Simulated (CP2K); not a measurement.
# [C5H5]+ (SMILES C=C1C=C[CH+]1) at AM1

Aim: the vertical singlet–triplet gap of [C5H5]+ at AM1, from 2 runs. 

The results are computed with CP2K 2026.2.

2 further runs of the same task are left out: 2 set aside as unsound or not needed.

## 1. The structure to begin with

[C5H5]+: 10 atoms, total charge +1, spin state singlet. SMILES: `C=C1C=C[CH+]1`. The shape is that of a GFN2-xTB optimisation.

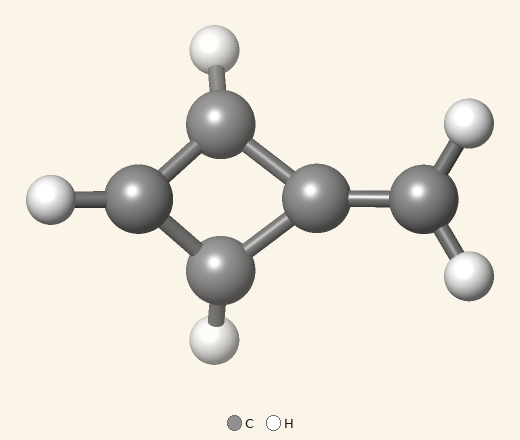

Viewed from a chosen angle; carbon grey, hydrogen white.

## 2. Energy and gradient at AM1

The input, qs.inp:

```
&GLOBAL
  PROJECT_NAME qs
  RUN_TYPE ENERGY_FORCE
  PRINT_LEVEL MEDIUM
&END

&FORCE_EVAL
  METHOD QS
  &DFT
    CHARGE 1
    MULTIPLICITY 1
    &QS
      METHOD AM1
      EPS_DEFAULT 1.0E-10
      &SE
        &COULOMB
          CUTOFF [angstrom] 50
          RC_RANGE [angstrom] 0
        &END
        &EXCHANGE
          CUTOFF [angstrom] 50
          RC_RANGE [angstrom] 0
        &END
      &END
    &END
    &POISSON
      PERIODIC NONE
      POISSON_SOLVER ANALYTIC
    &END
    &SCF
      SCF_GUESS ATOMIC
      EPS_SCF 1.0E-06
      MAX_SCF 80
      ADDED_MOS 2
      &DIAGONALIZATION
        ALGORITHM STANDARD
      &END
      &MIXING
        METHOD DIRECT_P_MIXING
        ALPHA 0.4
      &END
    &END
    &PRINT
      &MOMENTS
        PERIODIC F
        REFERENCE COM
        MAX_MOMENT 1
      &END
      &MO ON
        ENERGIES T
        OCCUPATION_NUMBERS T
        NDIGITS 6
        &EACH
          QS_SCF 0
        &END
        ADD_LAST NUMERIC
      &END
      &HIRSHFELD OFF
      &END
    &END
  &END
  &SUBSYS
    &CELL
      ABC [angstrom] 15.8 15.3 15.2
      PERIODIC NONE
    &END
    &COORD
      C     -1.051870     0.620330    -1.361770
      C     -0.324120     0.184090    -0.360920
      C     -0.015970    -1.010840     0.435300
      C      1.272120    -0.654020     0.821000
      C      0.686730     0.592740     0.622170
      H     -1.704600    -0.039340    -1.911100
      H     -0.967180     1.635050    -1.716950
      H     -0.702120    -1.712000     0.889080
      H      2.114730    -1.082260     1.325040
      H      0.692280     1.466260     1.258140
    &END
    &TOPOLOGY
      &CENTER_COORDINATES
      &END
    &END
  &END
  &PRINT
    &FORCES ON
    &END
  &END
&END
```

Launch:

```
OMP_NUM_THREADS=1 cp2k.psmp -i qs.inp -o qs.out
```

What it wrote:

```text
CP2K| version string:                                       CP2K version 2026.2
[...]
 GLOBAL| Method name                                                        CP2K
[...]
 GLOBAL| Run type                                                   ENERGY_FORCE
[...]
                             - Atoms:                                         10
[...]
                             - Spherical basis functions:                     25
[...]
 Number of electrons:                                                         24
[...]
     1 P_Mix/Diag. 0.40E+00    0.0     0.71457103       -17.4534071791 -1.75E+01
[...]
    16 DIIS/Diag.  0.14E-06    0.0     0.00000098       -25.5752456722 -8.97E-12
  *** SCF run converged in    16 steps ***
  Core-core repulsion energy [eV]:                           1714.33883361452786
  Core Hamiltonian energy [eV]:                             -1056.50203192954768
  Two-electron integral energy [eV]:                        -2707.54925779386758
  Electronic energy [eV]:                                   -2410.27666082648193
  Total energy [eV]:                                         -695.93782721195362
  Atomic reference energy [eV]:                               709.41034283205329
  Heat of formation [kcal/mol]:                               310.68361548871940
[...]
 SE_DIPOLE| Moment [Debye]         -0.01918402       0.22129293      -1.83593074
 SE_DIPOLE| Derivative [a.u.]       0.00000000       0.00000000       0.00000000
 ENERGY| Total FORCE_EVAL ( QS ) energy [hartree]            -25.575245672200303
 FORCES| Atomic forces [hartree/bohr]
 FORCES|   Atom     x               y               z               |f|
 FORCES|      1  8.15418034E-03 -3.97201725E-03  3.01492357E-03   9.55810348E-03
 FORCES|      2 -7.56060223E-03  2.27051989E-03  7.88289458E-03   1.11560743E-02
 FORCES|      3 -2.75612905E-02 -3.49824559E-02 -1.14850773E-02   4.59924337E-02
 FORCES|      4  2.32166305E-02 -1.18945891E-02  1.69639731E-02   3.11170301E-02
 FORCES|      5  8.19049196E-03  4.48123990E-02 -2.26722358E-03   4.56111342E-02
 FORCES|      6 -1.34839851E-02 -1.02972594E-02 -9.60870895E-03   1.94981715E-02
 FORCES|      7 -8.95594323E-04  1.84723069E-02 -6.24810227E-03   1.95209373E-02
 FORCES|      8 -7.31884564E-03 -1.45359757E-02 -2.76957919E-03   1.65085027E-02
 FORCES|      9  1.14929003E-02 -5.43949012E-03  3.58049180E-03   1.32096454E-02
 FORCES|     10  5.76611466E-03  1.55665618E-02  9.36408273E-04   1.66265686E-02
 FORCES| Sum     3.05311332E-16  8.32667268E-17 -9.71445147E-16
 FORCES| Total atomic force                                       1.02169175E-15
[...]
```

It took 1.3 s on 1 thread of AMD EPYC 7R43 (Zen 3), shared host; peak memory 0.18 GiB.

## 3. The triplet, same level

The input, qs.inp:

```
&FORCE_EVAL
  METHOD QS
  &DFT
    CHARGE 1
    MULTIPLICITY 3
    UNRESTRICTED_KOHN_SHAM T
    &QS
      METHOD AM1
      EPS_DEFAULT 1.0E-10
      &SE
        &COULOMB
          CUTOFF [angstrom] 50
          RC_RANGE [angstrom] 0
        &END COULOMB
        &EXCHANGE
          CUTOFF [angstrom] 50
          RC_RANGE [angstrom] 0
        &END EXCHANGE
      &END SE
    &END QS
    # cluster boundary conditions
    &POISSON
      PERIODIC NONE
      POISSON_SOLVER ANALYTIC
    &END POISSON
    &SCF
      SCF_GUESS ATOMIC
      EPS_SCF 1.0E-06
      MAX_SCF 80
      ADDED_MOS 8
      &DIAGONALIZATION
        ALGORITHM STANDARD
      &END DIAGONALIZATION
      &MIXING
        METHOD DIRECT_P_MIXING
        ALPHA 0.4
      &END MIXING
    &END SCF
    # extra output
    &PRINT
      &MOMENTS
        PERIODIC F
        REFERENCE COM
        MAX_MOMENT 1
      &END MOMENTS
      &MO ON
        ENERGIES T
        OCCUPATION_NUMBERS T
        NDIGITS 6
        &EACH
          QS_SCF 0
        &END EACH
        ADD_LAST NUMERIC
      &END MO
      &HIRSHFELD OFF
      &END HIRSHFELD
    &END PRINT
  &END DFT
  # structure
  &SUBSYS
    # box in angstrom
    &CELL
      ABC 15.8 15.3 15.2
      PERIODIC NONE
    &END CELL
    &COORD
      C     -1.051870     0.620330    -1.361770
      C     -0.324120     0.184090    -0.360920
      C     -0.015970    -1.010840     0.435300
      C      1.272120    -0.654020     0.821000
      C      0.686730     0.592740     0.622170
      H     -1.704600    -0.039340    -1.911100
      H     -0.967180     1.635050    -1.716950
      H     -0.702120    -1.712000     0.889080
      H      2.114730    -1.082260     1.325040
      H      0.692280     1.466260     1.258140
    &END COORD
    &TOPOLOGY
      &CENTER_COORDINATES
      &END CENTER_COORDINATES
    &END TOPOLOGY
  &END SUBSYS
  # extra output
  &PRINT
    &FORCES ON
    &END FORCES
  &END PRINT
&END FORCE_EVAL

&GLOBAL
  PROJECT qs
  RUN_TYPE ENERGY_FORCE
  PRINT_LEVEL MEDIUM
&END GLOBAL
```

Launch:

```
OMP_NUM_THREADS=1 cp2k.psmp -i qs.inp > qs.out 2>&1
```

What it wrote:

```text
CP2K| version string:                                       CP2K version 2026.2
[...]
 GLOBAL| Method name                                                        CP2K
[...]
 GLOBAL| Run type                                                   ENERGY_FORCE
[...]
                             - Atoms:                                         10
[...]
                             - Spherical basis functions:                     25
[...]
 Number of electrons:                                                         13
[...]
     1 P_Mix/Diag. 0.40E+00    0.0     0.35947666       -17.4534071791 -1.75E+01
[...]
    20 DIIS/Diag.  0.47E-06    0.0     0.00000076       -25.5120655744 -1.89E-11
  *** SCF run converged in    20 steps ***
  Core-core repulsion energy [eV]:                           1714.33883361452786
  Core Hamiltonian energy [eV]:                             -1053.95359572580855
  Two-electron integral energy [eV]:                        -2709.20769441366383
  Electronic energy [eV]:                                   -2408.55744293264024
  Total energy [eV]:                                         -694.21860931811250
  Atomic reference energy [eV]:                               709.41034283205329
  Heat of formation [kcal/mol]:                               350.32972510425503
[...]
 SE_DIPOLE| Moment [Debye]         -0.20861956       0.06824236       0.22736680
 SE_DIPOLE| Derivative [a.u.]       0.00000000       0.00000000       0.00000000
 ENERGY| Total FORCE_EVAL ( QS ) energy [hartree]            -25.512065574386483
 FORCES| Atomic forces [hartree/bohr]
 FORCES|   Atom     x               y               z               |f|
 FORCES|      1 -2.82473744E-02  1.76000100E-02 -4.48944581E-02   5.58854800E-02
 FORCES|      2  6.67906000E-02 -4.14227794E-02  1.02669376E-01   1.29297454E-01
 FORCES|      3 -6.81468469E-02 -7.05384655E-02 -3.83476773E-02   1.05310076E-01
 FORCES|      4  1.64928889E-02 -1.06111532E-02  3.02226239E-02   3.60280301E-02
 FORCES|      5  8.49593663E-03  1.03127830E-01 -1.81078114E-02   1.05049622E-01
 FORCES|      6 -1.53621948E-02 -1.17091315E-02 -1.08308968E-02   2.21451827E-02
 FORCES|      7 -9.98940269E-04  2.09902677E-02 -7.04469989E-03   2.21634162E-02
 FORCES|      8 -3.80886836E-03 -1.44845331E-02 -7.42117990E-03   1.67147566E-02
 FORCES|      9  1.62405056E-02 -6.83161798E-03 -2.28729076E-03   1.77667309E-02
 FORCES|     10  8.54429353E-03  1.38795734E-02 -3.95798606E-03   1.67723929E-02
 FORCES| Sum     2.22044605E-16 -5.68989300E-16  4.16333634E-16
 FORCES| Total atomic force                                       7.39179495E-16
[...]
```

Run time: 1.4 s. Hardware: 1 thread of AMD EPYC 7R43 (Zen 3), shared host; peak memory 0.18 GiB.

## 4. Outcome

At AM1:

| quantity | value |
| --- | --- |
| singlet: total energy | -25.57525 Eh |
| singlet: HOMO energy | -15.57 eV |
| singlet: LUMO energy | -6.65 eV |
| singlet: HOMO–LUMO gap | 8.92 eV |
| singlet: heat of formation at this unrelaxed shape | 310.7 kcal/mol |
| singlet: largest force on an atom | 2.365 eV/Å |
| triplet: total energy | -25.51207 Eh |
| triplet: HOMO energy (highest over α and β) | -14.33 eV |
| triplet: LUMO energy (lowest over α and β) | -8.84 eV |
| triplet: heat of formation at this unrelaxed shape | 350.3 kcal/mol |
| triplet: largest force on an atom | 6.649 eV/Å |
| vertical energy of the triplet above the singlet | 1.719 eV |

**Reading.** At this shape the triplet lies 1.72 eV (40 kcal/mol) above the singlet. The largest force (singlet) is 2.37 eV/Å: the shape isn't a stationary point for this species at this level.
